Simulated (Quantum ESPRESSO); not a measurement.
# Structure of Al₃GaAs₄

Al₃GaAs₄, orthorhombic, space group Amm2 (No. 38); a = 4.016 Å, b = 8.026 Å and c = 11.335 Å. The picture shows the structure after relaxing cell and atoms with PBEsol in Quantum ESPRESSO.

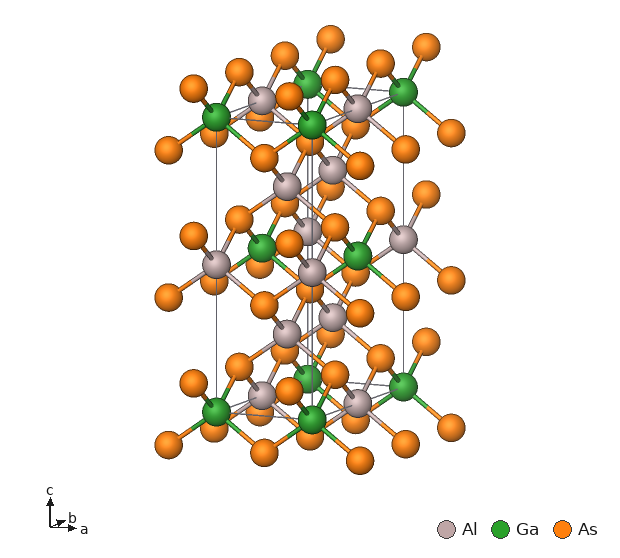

Thin lines mark the conventional cell. Atoms beyond the cell are drawn where they complete the neighbours of those inside.

Each Al has four As neighbours, 2.45–2.46 Å away, at the corners of a regular tetrahedron. Around each Ga lie four As, at the corners of a regular tetrahedron, 2.46 Å away. The AlAs₄ tetrahedra share corners with one another. The GaAs₄ tetrahedra share corners with one another. Taken together, the bonds run through the whole crystal in three dimensions.

The conventional cell holds 2 formula units in 365.4 Å³, which makes a density of 4.09 g/cm³. The structure was constructed for the calculation and doesn't come from an experiment.

Cost of the run (Quantum ESPRESSO's pw.x, cell relaxation, PBEsol, Al3GaAs4, 8 atoms, k-mesh 6×4×4, cutoff 45 Ry): 5.3 min of wall time on 4 MPI ranks of Arm Neoverse V2, shared host.

[This study's Quantum ESPRESSO runs used version 7.5.]
